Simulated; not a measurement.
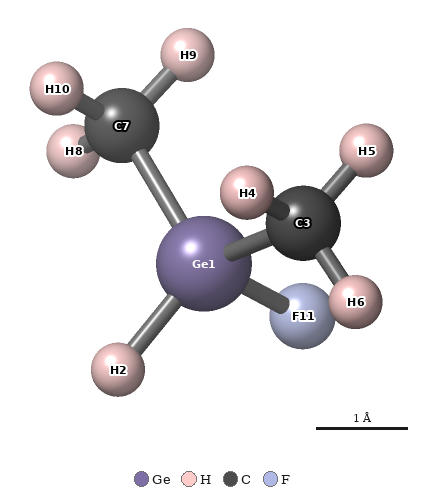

Figure 1. The input geometry (ball-and-stick view, seen at a tilt; atoms are numbered from 1 in the order of the input). Sticks mark near contacts.

**Single-point calculation of C2H7FGe**

The run: single-point calculation of C2H7FGe. Method and program: RKS SVWN5/6-31G.

The geometry comes from this level: PBE0-D4/def2-SVP.

The input:
```yaml
crystal:
  periodic: [false, false, false]
  atoms:
    - {symbol: Ge, position_ang: [-0.268459, -0.454563, 0.481090]}
    - {symbol: H, position_ang: [-0.334262, -0.570173, 2.017370]}
    - {symbol: C, position_ang: [1.543988, -0.567726, -0.197514]}
    - {symbol: H, position_ang: [2.146119, 0.274457, 0.175847]}
    - {symbol: H, position_ang: [1.537316, -0.534286, -1.296716]}
    - {symbol: H, position_ang: [2.017833, -1.506303, 0.123234]}
    - {symbol: C, position_ang: [-1.241205, 1.080539, -0.193784]}
    - {symbol: H, position_ang: [-2.286903, 1.054204, 0.144028]}
    - {symbol: H, position_ang: [-1.226289, 1.081014, -1.293433]}
    - {symbol: H, position_ang: [-0.780432, 2.013749, 0.164042]}
    - {symbol: F, position_ang: [-1.107715, -1.870921, -0.124142]}
basis:
  gaussian: {orbitals: 6-31G}
hamiltonian: {xc: {name: SVWN5}}
charge: 1
```

Run on 4 threads of Intel Xeon @ 2.50GHz, 15 GiB of memory available, shared host.

Run as:
```bash
dft run in.yaml --threads 4 --pin off --events-out ev --progress --plain --max-ram 3916MiB
```

What the program printed:
```
Error: YAML parse error: error: line 18 column 1: unknown field `charge`, expected one of crystal, accuracy, basis, kpoints, hamiltonian, magnetization, projection, total_charge, correlation, batch, efield, external_charges, scf, relax, neb, saddle, md, ramp, phonons, dielectric, real_time, elastic, magnetic_configurations, gw, evaluate, workflow, output, checkpoint, execution
  --> <input>:18:1
   |
16 |   gaussian: {orbitals: 6-31G}
17 | hamiltonian: {xc: {name: SVWN5}}
18 | charge: 1
   | ^ unknown field `charge`, expected one of crystal, accuracy, basis, kpoints, hamiltonian, magnetization, projection, total_charge, correlation, batch, efield, external_charges, scf, relax, neb, saddle, md, ramp, phonons, dielectric, real_time, elastic, magnetic_configurations, gw, evaluate, workflow, output, checkpoint, execution
```

What the run reported:

| quantity | value |
| --- | --- |
| outcome | refused by the program |

What went wrong:

The input was spoiled on purpose: key. The program refused the input: “YAML parse error: error: line 18 column 1: unknown field `charge`, expected one of crystal, accuracy, basis, kpoints, hamiltonian, magnetization, projection, total_charge, correlation, batch, efield, external_charges, scf, relax, neb, saddle, md, ramp, phonons, dielectric, real_time, elastic, magnetic_configurations, …”

The run behind this (11 atoms in its input) lasted 0.05 s of wall time on 4 threads of Intel Xeon Platinum 8259CL. The machine was shared, and the program was a development build.
